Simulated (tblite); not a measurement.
C2H4OSSi: saddle-point search

System: C2H4OSSi.
Method: GFN2-xTB saddle search (eigenvector following) and harmonic vibrations, gas phase (tblite 0.8.0).

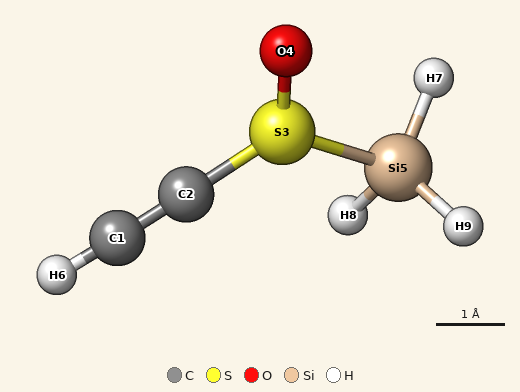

*The input geometry (ball-and-stick view, seen at a tilt; atoms are numbered from 1 in the order of the input).*

Bond lengths as drawn: C–C 1.20 Å, C–H 1.05 Å, C–S 1.70 Å, H–Si 1.45 to 1.47 Å, O–S 1.50 Å and S–Si 2.18 Å.

**The input**
```
{"job": {"xc": "GFN2-xTB", "basis": "xTB", "kind": "saddle"}, "charge": 0, "multiplicity": 1}
C     -2.717570    -0.060664     0.019779
C     -1.572164     0.301397     0.096510
S      0.051925     0.794887     0.135411
O      0.292234     2.242130     0.427972
Si     1.732260    -0.568217    -0.112171
H     -3.718923    -0.363702    -0.063511
H      2.697399     0.340923    -0.700517
H      1.042180    -1.530418    -0.952559
H      2.192659    -1.156338     1.149087
```

The first line tells a small driver script what to run in tblite; the rest is the geometry in Å.

Hardware: 1 CPU thread, shared host.

Command:
```bash
OMP_NUM_THREADS=1 python <driver script> task.json out
```

**Output**
```
step      E/eV     max force
  0    -413.95260   0.9239
  1    -413.93354   0.0661
  2    -413.93781   0.1232
  3    -413.93602   0.0237
  4    -413.93869   0.0357
  5    -413.94109   0.0414
  6    -413.94326   0.0226
  7    -413.94504   0.0687
  8    -413.94425   0.0100
  9    -413.94530   0.0228
 10    -413.94603   0.0276
 11    -413.94645   0.0141
 12    -413.94651   0.0079
 13    -413.94652   0.0010
lowest wavenumbers (cm-1): -499.6 81.0 92.8 168.9 184.3 343.6
```

**Trajectory as extended XYZ (Å, eV, eV/Å), 12 frames, from step=0 to step=13**
```
9
Properties=species:S:1:pos:R:3:forces:R:3 step=0 energy=-413.95260
C    -2.7176   -0.0607    0.0198   -0.0020   0.0110   0.0020
C    -1.5722    0.3014    0.0965    0.0140  -0.0650   0.3000
S     0.0519    0.7949    0.1354   -0.0080   0.1650  -0.9090
O     0.2922    2.2421    0.4280   -0.0050  -0.0790   0.3540
Si    1.7323   -0.5682   -0.1122   -0.0160  -0.0230   0.2500
H    -3.7189   -0.3637   -0.0635   -0.0060   0.0020  -0.0030
H     2.6974    0.3409   -0.7005    0.0200   0.0040  -0.0050
H     1.0422   -1.5304   -0.9526   -0.0170  -0.0170   0.0070
H     2.1927   -1.1563    1.1491    0.0210   0.0020   0.0050
9
Properties=species:S:1:pos:R:3:forces:R:3 step=1 energy=-413.93354
C    -2.7281   -0.0462   -0.0135    0.0460   0.0180  -0.0020
C    -1.5740    0.2879    0.0676   -0.0110   0.0130   0.0020
S     0.0499    0.7666    0.1986   -0.0510   0.0110  -0.0190
O     0.2874    2.2116    0.5132   -0.0070  -0.0450   0.0170
Si    1.7385   -0.5600   -0.1350    0.0240  -0.0260   0.0160
H    -3.7336   -0.3361   -0.0940    0.0010  -0.0030   0.0010
H     2.6992    0.3142   -0.7901   -0.0150  -0.0370   0.0020
H     1.0262   -1.5726   -0.8995    0.0280   0.0370   0.0360
H     2.2344   -1.0655    1.1526   -0.0160   0.0330  -0.0550
9
Properties=species:S:1:pos:R:3:forces:R:3 step=2 energy=-413.93781
C    -2.7318   -0.0410   -0.0432   -0.0060   0.0030  -0.0010
C    -1.5798    0.2928    0.0588    0.0270   0.0150   0.0120
S     0.0444    0.7586    0.2223    0.0170   0.0140  -0.0270
O     0.2890    2.1877    0.5990   -0.0170  -0.0560   0.0120
Si    1.7409   -0.5556   -0.1353    0.0470   0.0050  -0.0190
H    -3.7366   -0.3293   -0.1378    0.0010   0.0020  -0.0040
H     2.6848    0.2778   -0.8762   -0.0810  -0.0740   0.0560
H     0.9942   -1.5884   -0.8381    0.0390   0.0500   0.0450
H     2.2948   -1.0027    1.1505   -0.0280   0.0410  -0.0750
9
Properties=species:S:1:pos:R:3:forces:R:3 step=3 energy=-413.93602
C    -2.7341   -0.0410   -0.0233    0.0070   0.0040  -0.0040
C    -1.5794    0.2897    0.0581   -0.0010   0.0040  -0.0020
S     0.0451    0.7565    0.2055   -0.0070   0.0090   0.0060
O     0.2875    2.1937    0.5489   -0.0040  -0.0220   0.0080
Si    1.7427   -0.5570   -0.1369    0.0090  -0.0020   0.0010
H    -3.7404   -0.3280   -0.1036    0.0000   0.0010  -0.0050
H     2.6993    0.2978   -0.8221   -0.0100  -0.0140  -0.0050
H     1.0265   -1.5792   -0.8797    0.0030   0.0050   0.0140
H     2.2527   -1.0325    1.1531    0.0030   0.0150  -0.0140
9
Properties=species:S:1:pos:R:3:forces:R:3 step=4 energy=-413.93869
C    -2.7381   -0.0357   -0.0400    0.0070   0.0040  -0.0040
C    -1.5827    0.2893    0.0530   -0.0050   0.0000  -0.0020
S     0.0425    0.7472    0.2193    0.0030   0.0260   0.0170
O     0.2876    2.1751    0.5991   -0.0070  -0.0350   0.0000
Si    1.7456   -0.5548   -0.1381    0.0170  -0.0050  -0.0030
H    -3.7451   -0.3177   -0.1305    0.0020   0.0030  -0.0060
H     2.6866    0.2807   -0.8712   -0.0240  -0.0230   0.0060
H     1.0117   -1.5919   -0.8423    0.0100   0.0120   0.0180
H     2.2917   -0.9923    1.1508   -0.0040   0.0190  -0.0270
9
Properties=species:S:1:pos:R:3:forces:R:3 step=5 energy=-413.94109
C    -2.7410   -0.0302   -0.0571    0.0180   0.0060  -0.0020
C    -1.5849    0.2881    0.0507   -0.0200  -0.0050  -0.0030
S     0.0407    0.7387    0.2333    0.0050   0.0330   0.0170
O     0.2870    2.1565    0.6486   -0.0080  -0.0390  -0.0020
Si    1.7479   -0.5530   -0.1391    0.0220  -0.0060  -0.0030
H    -3.7485   -0.3066   -0.1591    0.0050   0.0030  -0.0040
H     2.6700    0.2629   -0.9195   -0.0290  -0.0270   0.0120
H     0.9986   -1.6048   -0.8040    0.0140   0.0150   0.0180
H     2.3301   -0.9518    1.1462   -0.0080   0.0190  -0.0320
9
Properties=species:S:1:pos:R:3:forces:R:3 step=7 energy=-413.94504
C    -2.7452   -0.0161   -0.0975    0.0320   0.0090   0.0020
C    -1.5886    0.2862    0.0459   -0.0320  -0.0060  -0.0050
S     0.0371    0.7204    0.2673    0.0100   0.0600   0.0310
O     0.2843    2.1101    0.7700   -0.0150  -0.0640  -0.0200
Si    1.7517   -0.5492   -0.1418    0.0390  -0.0090  -0.0050
H    -3.7531   -0.2799   -0.2273    0.0100   0.0030  -0.0010
H     2.6233    0.2134   -1.0336   -0.0420  -0.0380   0.0370
H     0.9760   -1.6364   -0.7138    0.0260   0.0260   0.0170
H     2.4144   -0.8485    1.1308   -0.0270   0.0190  -0.0560
9
Properties=species:S:1:pos:R:3:forces:R:3 step=8 energy=-413.94425
C    -2.7430   -0.0211   -0.0835    0.0030   0.0020  -0.0020
C    -1.5868    0.2873    0.0478   -0.0030  -0.0010  -0.0010
S     0.0386    0.7276    0.2556    0.0010   0.0050   0.0040
O     0.2851    2.1264    0.7282   -0.0020  -0.0090   0.0040
Si    1.7499   -0.5506   -0.1409    0.0040  -0.0010   0.0000
H    -3.7504   -0.2899   -0.2036    0.0010   0.0020  -0.0030
H     2.6385    0.2292   -0.9935   -0.0070  -0.0060  -0.0020
H     0.9844   -1.6250   -0.7454    0.0010   0.0010   0.0060
H     2.3837   -0.8839    1.1353    0.0020   0.0070  -0.0060
9
Properties=species:S:1:pos:R:3:forces:R:3 step=9 energy=-413.94530
C    -2.7442   -0.0163   -0.0966    0.0100   0.0030   0.0000
C    -1.5879    0.2867    0.0464   -0.0100  -0.0020  -0.0020
S     0.0375    0.7215    0.2666    0.0030   0.0190   0.0110
O     0.2840    2.1107    0.7677   -0.0050  -0.0220  -0.0030
Si    1.7511   -0.5495   -0.1418    0.0130  -0.0030  -0.0020
H    -3.7518   -0.2807   -0.2256    0.0030   0.0020  -0.0020
H     2.6225    0.2127   -1.0301   -0.0150  -0.0130   0.0090
H     0.9786   -1.6357   -0.7163    0.0080   0.0070   0.0080
H     2.4103   -0.8495    1.1298   -0.0060   0.0090  -0.0180
9
Properties=species:S:1:pos:R:3:forces:R:3 step=10 energy=-413.94603
C    -2.7450   -0.0112   -0.1094    0.0130   0.0040   0.0000
C    -1.5887    0.2862    0.0456   -0.0130  -0.0030  -0.0020
S     0.0365    0.7159    0.2774    0.0040   0.0250   0.0110
O     0.2825    2.0946    0.8073   -0.0060  -0.0260  -0.0060
Si    1.7520   -0.5486   -0.1429    0.0150  -0.0030  -0.0010
H    -3.7524   -0.2713   -0.2477    0.0040   0.0010  -0.0010
H     2.6051    0.1952   -1.0657   -0.0160  -0.0140   0.0130
H     0.9747   -1.6467   -0.6875    0.0090   0.0080   0.0060
H     2.4353   -0.8140    1.1229   -0.0090   0.0080  -0.0210
9
Properties=species:S:1:pos:R:3:forces:R:3 step=11 energy=-413.94645
C    -2.7446   -0.0060   -0.1223    0.0060   0.0020   0.0000
C    -1.5888    0.2863    0.0448   -0.0060  -0.0010  -0.0010
S     0.0359    0.7110    0.2886    0.0020   0.0130   0.0050
O     0.2807    2.0782    0.8473   -0.0030  -0.0130  -0.0040
Si    1.7522   -0.5479   -0.1441    0.0080  -0.0020   0.0000
H    -3.7517   -0.2623   -0.2696    0.0020   0.0010   0.0000
H     2.5857    0.1762   -1.1002   -0.0080  -0.0070   0.0080
H     0.9726   -1.6581   -0.6592    0.0050   0.0040   0.0030
H     2.4581   -0.7775    1.1147   -0.0050   0.0030  -0.0110
9
Properties=species:S:1:pos:R:3:forces:R:3 step=13 energy=-413.94652
C    -2.7441   -0.0032   -0.1290    0.0000   0.0000   0.0000
C    -1.5887    0.2865    0.0445    0.0000   0.0000   0.0000
S     0.0357    0.7087    0.2946    0.0000   0.0010   0.0000
O     0.2797    2.0694    0.8683    0.0000  -0.0010   0.0000
Si    1.7521   -0.5477   -0.1448    0.0000   0.0000   0.0000
H    -3.7510   -0.2575   -0.2811    0.0000   0.0000   0.0000
H     2.5747    0.1659   -1.1178    0.0000   0.0000   0.0000
H     0.9723   -1.6643   -0.6444    0.0000   0.0000   0.0000
H     2.4694   -0.7579    1.1097    0.0000   0.0000  -0.0010
```

**Summary**

- outcome: converged
- total energy: −413.9465 eV
- point group: Cs
- wall time: 6.5 s
- peak memory: 0.19 GiB

Hardware: one thread of AMD EPYC 7571. The machine was shared with other jobs.
